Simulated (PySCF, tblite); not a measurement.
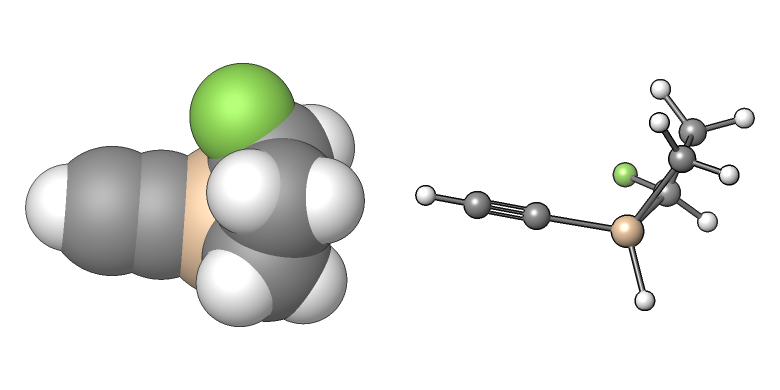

Two views of one molecule. Colours: carbon grey, silicon light orange, fluorine green, hydrogen white.

Computed geometry: GFN2-xTB optimisation. A GFN2-xTB frequency run at this geometry shows a minimum.

Description:

It has 14 atoms: 5 carbon, 7 hydrogen, 1 fluorine and 1 silicon (C₅H₇FSi). SMILES: `C#C[Si@@H]1CC[C@@H]1F`. Independent rings (smallest set): 1 of 4 members. Among its groups: alkyne, C–F bond, Si–H bond. This geometry has C1 symmetry. Coordination, clear cases only: 2 C linear; 1 C tetrahedral.

More results for the same structure follow; atom numbers are the same in all pictures, views and colours differ.

**Ring current**

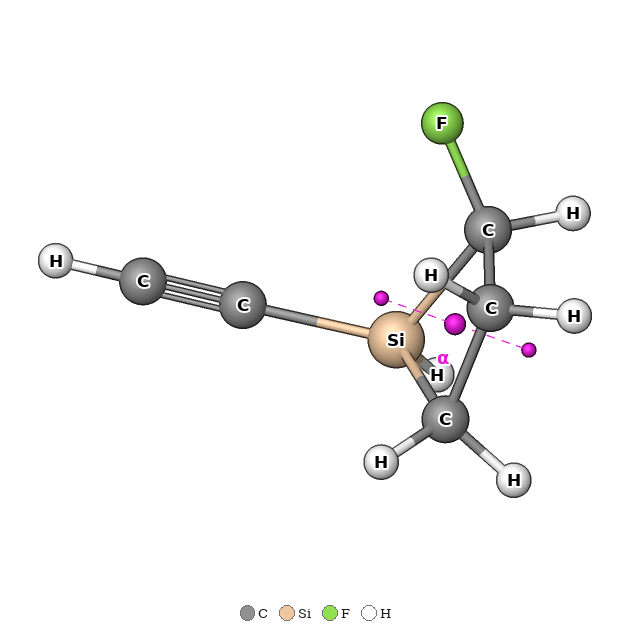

The small points mark where nucleus-independent chemical shifts (NICS) were computed: at the centre of each lettered ring and 1 Å above and below it. A GFN2-xTB frequency run at this geometry shows a minimum. Properties computed with GIAO PBE0/pcSseg-1 NMR shielding, non-relativistic, gas phase (PySCF 2.14.0).

Give NICS(0), NICS(1) and the out-of-plane component NICS(1)zz for each ring (means of the two sides).

| ring | members | NICS(0) | NICS(1) | NICS(1)zz |
| --- | --- | --- | --- | --- |
| α | C3Si | −0.1 | −1.4 | 3.1 |

Values in ppm.

**Polarisability**

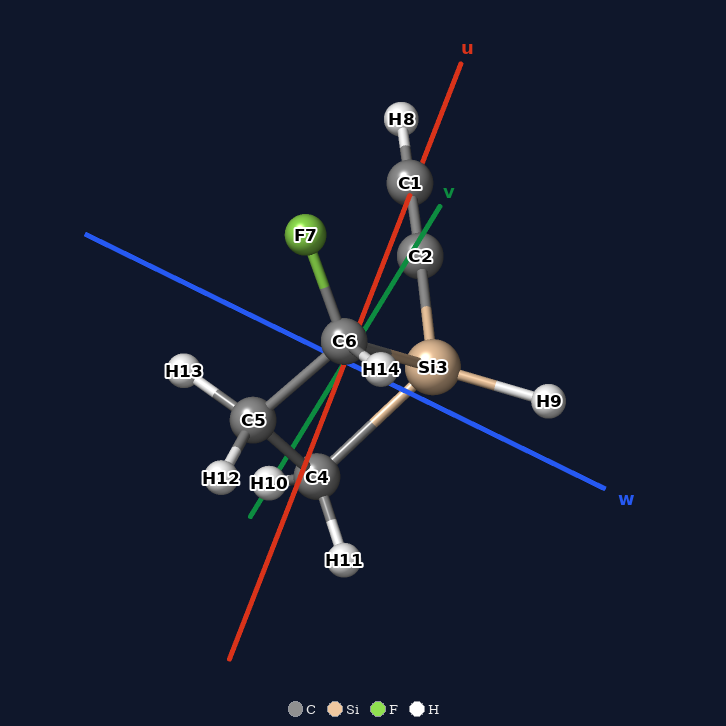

The lines u, v and w are the principal axes of the static dipole polarisability. A GFN2-xTB frequency run at this geometry shows a minimum. Level of theory: ωB97X-D/def2-SVPD (PySCF 2.14.0).

Question: Along which axis is the molecule most polarisable, and along which least?

Answer: Most along u (close to the long direction C1···C5), least along v.

Question: Give the three principal values.

Answer: u 100.6, v 69.6, w 73.1 bohr³; mean 81.1, anisotropy 29.4 bohr³.

**NMR shielding**

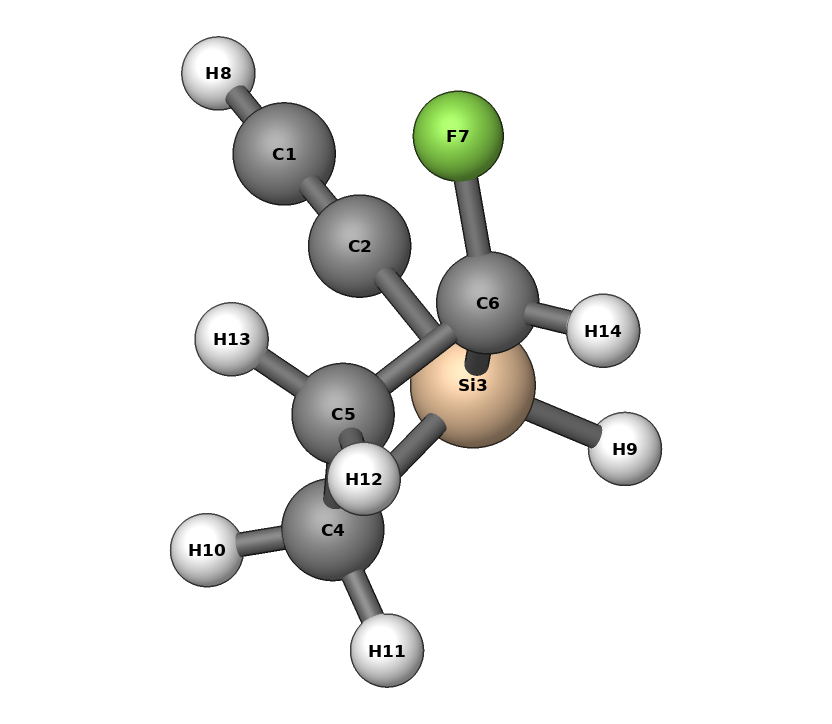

A GFN2-xTB frequency run at this geometry shows a minimum. Method: GIAO PBE0/pcSseg-1 NMR shielding, non-relativistic, gas phase (PySCF 2.14.0). Principal shieldings σ11 ≤ σ22 ≤ σ33, span Ω = σ33 − σ11, skew κ = 3(σiso − σ22)/Ω.

Give the shielding tensors of the Si atoms.

```json
{"atom": "Si3", "σ11": "352.4", "σ22": "365.5", "σ33": "419.1", "σiso": "379.0", "Ω": "66.7", "κ": "0.61"}
```

Shieldings and span in ppm.

The geometry is semi-empirical. Around Si such bond lengths and angles can be off by a tenth of an ångström or more and by several degrees, and values that hang on the shape move with them.

Wall times with 14 atoms in the input: PBE0/pcSseg-1 NMR shielding in PySCF, 43 s; TDDFT wB97X-D/def2-SVPD in PySCF, 60 s. They ran on one thread of Arm Neoverse N1. Each time covers all that its run computed. The hosts were shared with other jobs.
